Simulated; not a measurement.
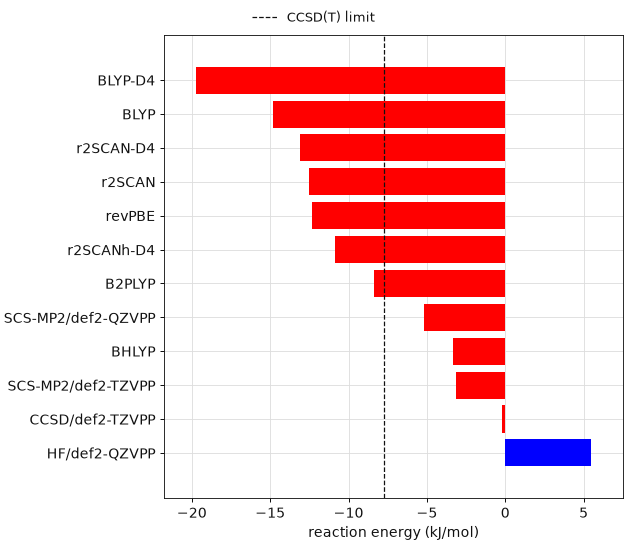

Electronic reaction energy of CH₆GeTe (C[Te][GeH3]) + AsH₃O (O[AsH2]) → CH₅AsOTe (C[Te][AsH]O) + GeH₄ ([GeH4]) (SMILES in brackets) at several levels (functionals in def2-TZVPP unless a basis is named), isolated molecules at PBE0-D4 triple-zeta geometries, minima by their frequencies, no zero-point or thermal terms. The line is frozen-core CCSD(T) at the basis limit (MP2 extrapolated from triple and quadruple zeta, plus CCSD(T) less MP2 in a smaller set). B2PLYP holds a correlation term that converges slowly with the basis, so part of the distance to the limit is basis error. No dispersion term is added to BLYP, r2SCAN, revPBE, B2PLYP and BHLYP. The distance of SCS-MP2/def2-QZVPP, SCS-MP2/def2-TZVPP and CCSD/def2-TZVPP to the limit includes basis error. Core potentials past Kr.

> What do zero-point energy and temperature add?

Zero-point change −1.1 kJ/mol; at 298.15 K and 1 bar the CCSD(T) limit plus thermal terms gives an enthalpy of reaction of −8.2 and a free energy of 0.8 kJ/mol (harmonic PBE0-D4 modes, ideal gas).

> What range do the values span, the line included?

From −19.8 kJ/mol (BLYP-D4) to 5.5 kJ/mol (HF/def2-QZVPP).

Known limits of this run: no scalar relativity up to krypton; outer-core shells are correlated without core-valence functions, which makes the correlated values less sure; spin-orbit coupling is left out, and with Te it can shift these values; one conformer of each flexible molecule.
